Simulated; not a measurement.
# Calculations on Si₂H₇Cl

### Relaxation

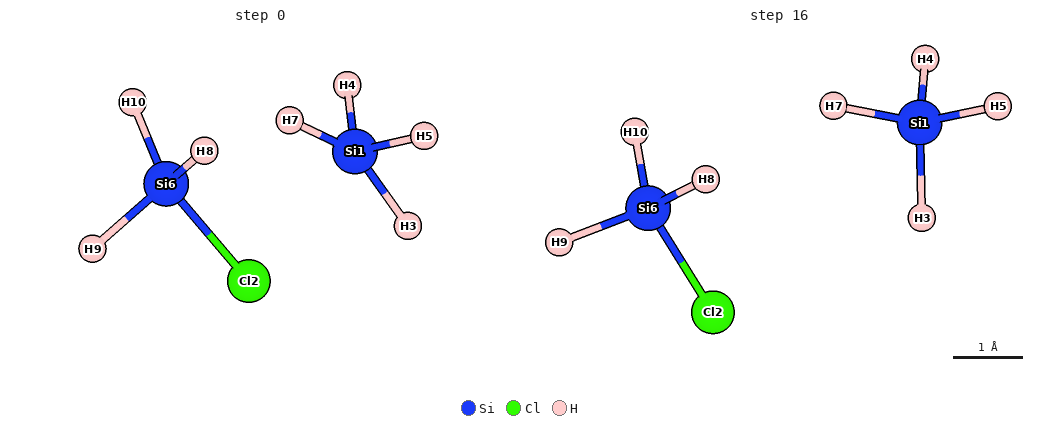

The structure of Si2H7Cl (started from a transition state, displaced along its imaginary mode) before (left) and after (right) a relaxation, at one scale.

The picture is a ball-and-stick view, seen at a tilt.

Computed with RKS PBE0-D4/def2-TZVP. Settings: force threshold 0.005 eV/Å; at most 200 steps.

> What changed between the two?

After 14 accepted moves (16 points after the start) the energy has fallen by 60.4 kcal/mol. Largest force component: 8.9 eV/Å at the start, 0.0018 eV/Å at the end. The line search rejected the trial steps at points 10, 11 of the run, counted from 0. The forces were under the threshold at step 12 (counted from 0), but the run went on from there. The largest moves after the best rigid fit, 0.98 Å, are those of H4 and H5. Largest moves by element: H 0.98 Å, Cl 0.96 Å, Si 0.82 Å. Among the contacts that change: Si1–Cl2 2.464 → 4.164 Å, Si1–Si6 3.074 → 4.471 Å, Si6–H7 2.124 → 3.223 Å, Si1–H7 1.243 → 1.485 Å. Among the angles between lasting bonds that change: H3–Si1–H7 155.0° → 109.8°, Cl2–Si6–H9 93.5° → 108.3°, H4–Si1–H7 95.4° → 109.1°.

### Relaxation

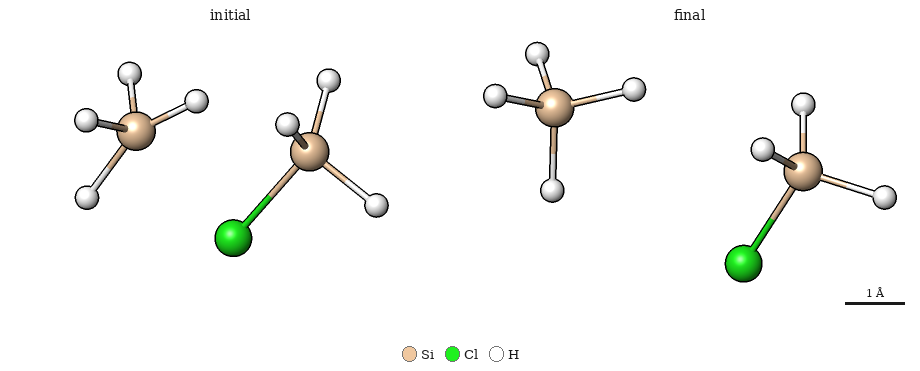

The structure of Si₂H₇Cl (started from a transition state, displaced along its imaginary mode) before (left) and after (right) a relaxation, at one scale.

Style: ball-and-stick. Shown at a tilt.

The calculation used an electronic-structure code, RKS PBE0-D4/def2-TZVP.

Input
```yaml
crystal:
  periodic: [false, false, false]
  atoms:
    - {symbol: Si, position_ang: [-0.254300, 0.750687, -1.437047]}
    - {symbol: Cl, position_ang: [0.876772, -1.049056, -1.040186]}
    - {symbol: H, position_ang: [0.027627, 0.715713, -2.867122]}
    - {symbol: H, position_ang: [-1.744038, 0.661929, -1.181199]}
    - {symbol: H, position_ang: [0.271616, 2.031975, -0.821796]}
    - {symbol: Si, position_ang: [0.192335, -0.617286, 1.285322]}
    - {symbol: H, position_ang: [-0.328065, 0.322111, 0.647734]}
    - {symbol: H, position_ang: [1.022348, 0.261830, 2.169725]}
    - {symbol: H, position_ang: [1.035815, -1.899858, 1.449908]}
    - {symbol: H, position_ang: [-1.100111, -1.178044, 1.794659]}
basis:
  gaussian: {orbitals: def2-TZVP}
hamiltonian: {xc: pbe0, dispersion: d4}
relax: {f_tol: 0.005, max_steps: 200}
```

Command:
```bash
dft run in.yaml --threads 4 --pin off --events-out ev --progress --plain --max-ram 9574MiB
```

Q: What changed between the two?

A: The largest move after the best rigid fit is that of H8, 0.99 Å. By element the largest moves are H 0.99 Å, Cl 0.97 Å, Si 0.81 Å. Some distances before and after: Cl2–Si6 2.462 → 4.168 Å, Si1–Si6 3.079 → 4.466 Å, Si1–H7 2.130 → 3.225 Å, Si6–H7 1.249 → 1.485 Å. Among the angles between lasting bonds that change: H7–Si6–H9 155.1° → 109.7°, Cl2–Si1–H3 93.4° → 108.2°, H7–Si6–H8 95.2° → 109.1°. After 14 geometry steps the energy has fallen by 2.580 eV. The largest force component goes from 6.2 to 0.0023 eV/Å.

### Reaction

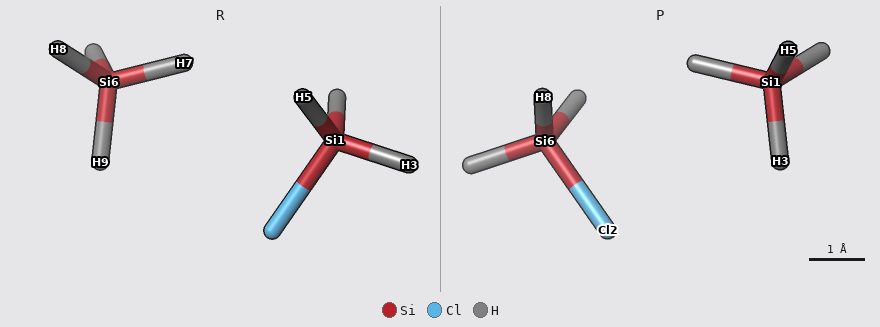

Reactant (R) and product (P) of one elementary step of Si₂H₇Cl. The picture is a stick view, seen at a tilt.

Stationary points at PBE0-D4/def2-TZVP, single-point energies with CCSD(T)/CBS, r2SCAN0-D4, B2PLYP, B97M-V, B3LYP-D4, SPW92 (LDA) (def2-TZVPP where no basis is named). The energies are electronic, without zero-point or thermal terms, and both ends are the relaxed geometries reached downhill from the saddle, with any fragments still in contact. CCSD(T)/CBS stands for a frozen-core estimate: MP2 correlation extrapolated from def2-TZVPP and def2-QZVPP, CCSD(T) minus MP2 from the smaller set.

R:
```xyz
10

Si   -0.1954    0.8267   -2.0904
Cl    0.9322   -0.8880   -2.0002
H    -0.2510    1.2711   -3.5022
H    -1.5558    0.5246   -1.5906
H     0.4486    1.8608   -1.2490
Si    0.1269   -0.7226    2.0854
H    -0.3496    0.2621    1.0809
H     0.9294   -0.0162    3.1159
H     0.9606   -1.7526    1.4200
H    -1.0459   -1.3659    2.7302
```

P:
```xyz
10

Si   -0.7567    1.4972   -1.4435
Cl    1.3606   -1.9149   -0.3407
H    -0.0064    0.6293   -2.3829
H    -2.1923    1.5225   -1.8221
H    -0.2103    2.8770   -1.4904
Si    0.7175   -1.4700    1.5589
H    -0.6278    0.9701   -0.0610
H     1.2317   -0.1323    1.9303
H     1.2465   -2.5011    2.4812
H    -0.7629   -1.4777    1.5701
```

Question: What is the transition state like, and how high is the barrier?

Answer: From R over the saddle to P, bonds form: Si1–H7 (3.22 → 1.69 → 1.49 Å), Cl2–Si6 (4.17 → 2.31 → 2.05 Å). Bonds break: Si1–Cl2 (2.05 → 2.31 → 4.16 Å), Si6–H7 (1.49 → 1.69 → 3.22 Å). The saddle has one imaginary mode, 393i cm⁻¹. The end R keeps a soft imaginary mode of 54i cm⁻¹, so it isn't quite a minimum. The end P keeps a soft imaginary mode of 56i cm⁻¹, so it isn't quite a minimum. With CCSD(T)/CBS the barrier is 2.05 eV from R and 2.05 eV from P, and P lies 0.00 eV below R.

```tsv
level	barrier from R (eV)	barrier from P (eV)	P less R (eV)
CCSD(T)/CBS	2.05	2.05	0.00
r2SCAN0-D4	1.93	1.93	0.00
B2PLYP	2.12	2.12	0.00
B97M-V	1.88	1.88	0.00
B3LYP-D4	2.01	2.01	0.00
SPW92 (LDA)	1.40	1.40	0.00
```

Against CCSD(T)/CBS, B3LYP-D4 comes closest on the barrier from R (−0.04 eV) and SPW92 (LDA) misses most (−0.65 eV).

Saddle geometry:

```xyz
10

Si   -0.3263    0.8093   -1.2548
Cl    0.9152   -1.1130   -0.9304
H     0.0283    0.6611   -2.6998
H    -1.8101    0.7166   -1.2370
H     0.2579    2.1229   -0.8754
Si    0.3071   -0.7851    1.2748
H    -0.3871    0.4768    0.3975
H     0.9967    0.2673    2.0669
H     1.0936   -2.0244    1.5601
H    -1.0754   -1.1314    1.6981
```

The saddle point in the same view, with dashed sticks for the bonds that form or break:

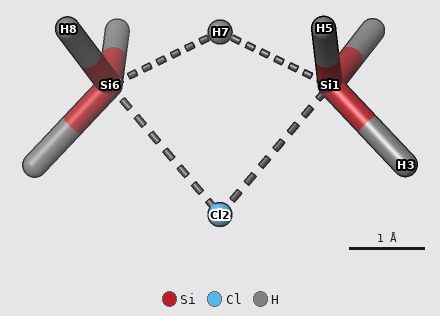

Limits of the set-up: the start holds two separate molecules, 2.9 Å apart at their closest, whose relative position is a soft coordinate.

Run times: 20 of the runs behind this (inputs of 10 atoms) took 0.8 to 74 s of wall time each (median 3.1 s), on 4 threads of Arm Neoverse V1. Among them: B3LYP-D4/def2-TZVPP (3 runs), 1.6 to 1.9 s each; r2SCAN0-D4/def2-TZVPP (3 runs), 2.8 to 3.2 s each; B97M-V/def2-TZVPP (3 runs), 5.5 to 6.5 s each; PBE0-D4/def2-TZVP (2 runs), 26 to 29 s each; PBE0-D4/def2-TZVP vibrational analysis (3 runs), 67 to 74 s each. Each time covers all that its run computed. The hosts were shared, so the times are rough. The program was a development build.
